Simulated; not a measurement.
# Run report: Ge₂H₄Cl₄, nudged elastic band (part 2 of 2)

Continued. System: Ge₂H₄Cl₄. Method: RKS PBE/def2-SVP. It belongs to a series of runs on one base structure; here: band between the two ends.

Geometry of the input (Å):
```
Ge -0.1592  -0.1997  0.2024
Ge -0.0448  -0.3333  2.6515
H  -0.6819  -1.7053  2.9843
H  1.4345  -0.2709  3.0762
H  -0.8906  0.8273  3.2183
Cl 1.5500  -1.1159  -0.7788
Cl -0.2959  1.8597  -0.5880
Cl -1.9476  -1.1866  -0.5478
Cl 2.0048  2.7258  2.0110
H  1.2043  2.6732  0.9733
```

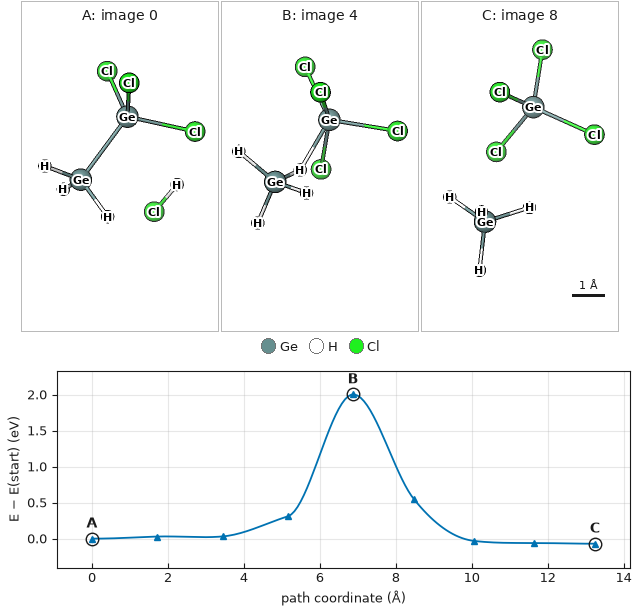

**Figure 1.** Images of the last band (counted from 0; ball-and-stick, seen at a tilt) above the energy along the path; the line is a cubic interpolation that uses the forces. The highest image is number 4, 2.003 eV above the start and 2.073 eV above the end (the climbing image); the end lies 0.070 eV below the start. The path is 13.24 Å long. The band converged in 34 iterations.

```
Total energy: -163126.46589417 eV, -5994.7870505208 hartree
Atom 0 at     0.247390     0.441191     0.045917 Å, force    -0.000150     0.000442    -0.000848 eV/Å
Atom 1 at     0.036033    -0.075051     2.841779 Å, force    -0.000061     0.001301     0.001176 eV/Å
Atom 2 at    -1.503701    -0.129549     2.857155 Å, force     0.000378    -0.001231     0.000412 eV/Å
Atom 3 at     0.729409    -1.450526     2.841897 Å, force     0.001550    -0.000452    -0.000574 eV/Å
Atom 4 at     0.581480     0.841028     3.974781 Å, force    -0.000083    -0.000941    -0.000674 eV/Å
Atom 5 at     1.973149    -0.127460    -1.128553 Å, force    -0.000385    -0.000182     0.001140 eV/Å
Atom 6 at    -1.277187     1.670232    -0.870319 Å, force     0.000603     0.000148    -0.001168 eV/Å
Atom 7 at    -0.818917    -1.517952     0.061040 Å, force    -0.000973    -0.000191     0.000167 eV/Å
Atom 8 at     1.465491     2.492148     0.889015 Å, force     0.001295    -0.000945     0.000038 eV/Å
Atom 9 at     0.740552     1.130336     1.689691 Å, force    -0.002173     0.002051     0.000330 eV/Å
Dipole moment:    -0.104799    -0.219385     0.557281 e Å
this run last wrote the band of iteration 34 to [file]; this run last wrote the band within `neb.f_tol` of iteration 20 to [file]
```

**The last band as extended XYZ (Å, eV, eV/Å)**
```
10
Properties=species:S:1:pos:R:3:forces:R:3 image=0 energy=-163128.46856
Ge   -0.1592   -0.1997    0.2024    0.0002  -0.0138  -0.0228
Ge   -0.0448   -0.3333    2.6515    0.0033   0.0013   0.0138
H    -0.6819   -1.7053    2.9843    0.0033   0.0089  -0.0040
H     1.4345   -0.2709    3.0762   -0.0101  -0.0003  -0.0034
H    -0.8906    0.8273    3.2183    0.0065  -0.0061  -0.0036
Cl    1.5500   -1.1159   -0.7788   -0.0125   0.0112   0.0094
Cl   -0.2959    1.8597   -0.5880    0.0081  -0.0041   0.0078
Cl   -1.9476   -1.1866   -0.5478    0.0055   0.0026   0.0054
Cl    2.0048    2.7258    2.0110   -0.0142  -0.0042  -0.0141
H     1.2043    2.6732    0.9733    0.0099   0.0045   0.0115
10
Properties=species:S:1:pos:R:3:forces:R:3 image=1 energy=-163128.44022
Ge   -0.1041   -0.1911    0.2411   -0.0008   0.0006   0.0001
Ge   -0.0701   -0.3721    2.6929    0.0004   0.0000  -0.0002
H    -1.3107   -1.2214    3.0591    0.0020  -0.0084  -0.0004
H     1.2394   -1.0969    3.0729    0.0056   0.0074   0.0003
H    -0.1525    1.0461    3.2897   -0.0094   0.0033   0.0005
Cl    1.7993   -0.5782   -0.7263   -0.0013  -0.0023  -0.0004
Cl   -0.7336    1.8250   -0.4091    0.0019   0.0012  -0.0003
Cl   -1.5511   -1.5534   -0.6438   -0.0029   0.0024   0.0001
Cl    2.0273    2.6970    1.7374    0.0002  -0.0036  -0.0009
H     1.0298    2.7195    0.8885    0.0044  -0.0006   0.0011
10
Properties=species:S:1:pos:R:3:forces:R:3 image=2 energy=-163128.43884
Ge   -0.0339   -0.2433    0.2460    0.0005  -0.0087   0.0063
Ge   -0.0123   -0.4348    2.6862    0.0025  -0.0098   0.0050
H    -1.5005   -0.4171    3.1051    0.0010  -0.0076   0.0063
H     0.6512   -1.7887    3.0232   -0.0016  -0.0118   0.0077
H     0.7689    0.7680    3.2507    0.0056  -0.0072  -0.0059
Cl    1.9048   -0.3351   -0.7223    0.0035  -0.0136   0.0087
Cl   -0.9347    1.6823   -0.3487    0.0189   0.0053   0.0178
Cl   -1.2773   -1.7905   -0.6430   -0.0113   0.0054  -0.0136
Cl    1.8318    3.0506    1.6635    0.0083   0.0068   0.0252
H     0.7758    2.7830    0.9418   -0.0274   0.0413  -0.0576
10
Properties=species:S:1:pos:R:3:forces:R:3 image=3 energy=-163128.15945
Ge   -0.0492   -0.0518    0.1312   -0.0466  -0.0797   0.0128
Ge   -0.0636   -0.2379    2.5854   -0.0161  -0.0262  -0.0393
H    -1.5586   -0.2570    2.9723   -0.0088  -0.0182   0.0190
H     0.6449   -1.5725    2.9048   -0.0109  -0.0167   0.0123
H     0.6448    0.9100    3.3629    0.0107   0.0164  -0.0963
Cl    1.8749   -0.1294   -0.8671   -0.0172  -0.0069   0.0401
Cl   -1.2238    1.5694   -0.7033    0.0087  -0.0183   0.0246
Cl   -1.0855   -1.9027   -0.3885   -0.0410  -0.0588  -0.0658
Cl    1.6863    2.9308    1.1801    0.0350   0.0702   0.0404
H     1.3038    2.0156    2.0247    0.0863   0.1383   0.0521
10
Properties=species:S:1:pos:R:3:forces:R:3 image=4 energy=-163126.46586
Ge    0.2474    0.4412    0.0459   -0.0001   0.0004  -0.0008
Ge    0.0360   -0.0751    2.8418   -0.0001   0.0013   0.0012
H    -1.5037   -0.1295    2.8572    0.0004  -0.0012   0.0004
H     0.7294   -1.4505    2.8419    0.0015  -0.0005  -0.0006
H     0.5815    0.8410    3.9748   -0.0001  -0.0009  -0.0007
Cl    1.9731   -0.1275   -1.1286   -0.0004  -0.0002   0.0011
Cl   -1.2772    1.6702   -0.8703    0.0006   0.0001  -0.0012
Cl   -0.8189   -1.5180    0.0610   -0.0010  -0.0002   0.0002
Cl    1.4655    2.4921    0.8890    0.0013  -0.0009   0.0000
H     0.7406    1.1303    1.6897   -0.0022   0.0021   0.0003
10
Properties=species:S:1:pos:R:3:forces:R:3 image=5 energy=-163127.91390
Ge    0.4328    0.6420   -0.5254    0.0754   0.1029  -0.2647
Ge   -0.0166   -0.0164    3.2581   -0.0033   0.0013   0.1643
H    -1.5526   -0.0912    3.0888    0.0104  -0.0144   0.1195
H     0.6124   -1.4272    3.1810   -0.0241   0.0008   0.1249
H     0.3827    0.7244    4.5506   -0.0613  -0.0838   0.2646
Cl    2.0500   -0.2067   -1.6585   -0.0097   0.0193  -0.2729
Cl   -1.1680    1.6597   -1.5354    0.0099   0.0101  -0.2574
Cl   -0.5683   -1.1444    0.2133    0.1223   0.1855   0.0730
Cl    1.4345    2.2863    0.4999   -0.0488  -0.1006  -0.1433
H     0.5667    0.8479    2.1300   -0.0707  -0.1212   0.1921
10
Properties=species:S:1:pos:R:3:forces:R:3 image=6 energy=-163128.50074
Ge    0.5996    0.5819   -0.9985    0.0067  -0.0140  -0.0310
Ge   -0.1651    0.0779    3.6432   -0.0243  -0.0184   0.0295
H    -1.6595    0.0171    3.2398    0.0066   0.0011   0.0233
H     0.4509   -1.3393    3.5438   -0.0015   0.0056   0.0223
H    -0.0407    0.5968    5.0965   -0.0139  -0.0087   0.0360
Cl    1.9744   -0.2307   -2.4334   -0.0043   0.0090  -0.0520
Cl   -1.0274    1.5847   -1.9757   -0.0002   0.0044  -0.0403
Cl   -0.1951   -1.0455    0.1656    0.0134   0.0073  -0.0112
Cl    1.6517    1.9973    0.2303    0.0105  -0.0046  -0.0161
H     0.5849    1.0343    2.6909    0.0069   0.0184   0.0395
10
Properties=species:S:1:pos:R:3:forces:R:3 image=7 energy=-163128.52953
Ge    0.8321    0.4221   -1.0217   -0.0017   0.0000   0.0013
Ge   -0.3974    0.2348    3.6598    0.0019  -0.0001  -0.0007
H    -1.7870   -0.3315    3.2797    0.0010  -0.0010  -0.0004
H     0.6520   -0.9023    3.6344   -0.0008   0.0011   0.0018
H    -0.4634    0.8421    5.0833   -0.0027   0.0003   0.0016
Cl    1.7607   -0.1913   -2.8593   -0.0002  -0.0011  -0.0043
Cl   -0.8040    1.7473   -1.4454    0.0003   0.0005  -0.0013
Cl    0.0961   -1.3153    0.0140    0.0014   0.0012  -0.0014
Cl    2.2772    1.4323    0.2067    0.0022  -0.0010  -0.0016
H     0.0075    1.3363    2.6509   -0.0015   0.0001   0.0049
10
Properties=species:S:1:pos:R:3:forces:R:3 image=8 energy=-163128.53901
Ge    0.9673    0.3186   -0.8778   -0.0007   0.0000   0.0023
Ge   -0.5313    0.3377    3.5195   -0.0059  -0.0228  -0.0104
H    -1.7347   -0.6035    3.7792    0.0175   0.0155   0.0011
H     0.7402   -0.5075    3.2662   -0.0095   0.0103   0.0080
H    -0.3113    1.2484    4.7532   -0.0032  -0.0042  -0.0077
Cl    1.8586   -0.0647   -2.7949    0.0002  -0.0014  -0.0026
Cl   -0.4976    1.8795   -1.0678    0.0027  -0.0029   0.0021
Cl    0.0183   -1.4754   -0.1637    0.0006   0.0069   0.0000
Cl    2.4924    0.9260    0.5100   -0.0041  -0.0009  -0.0010
H    -0.8282    1.2153    2.2785    0.0024  -0.0005   0.0081
```

**Key numbers**

- outcome: converged
- highest image above the start: 2.003 eV
- highest image above the end: 2.073 eV
- hardware: 4 threads of Arm Neoverse V1, 24 GiB of memory available, shared host
- wall time: 10 min (CPU time 38 min)
- peak memory: 0.29 GiB

**Remarks**

Whether the highest image is a saddle point, and of what order, was not checked.
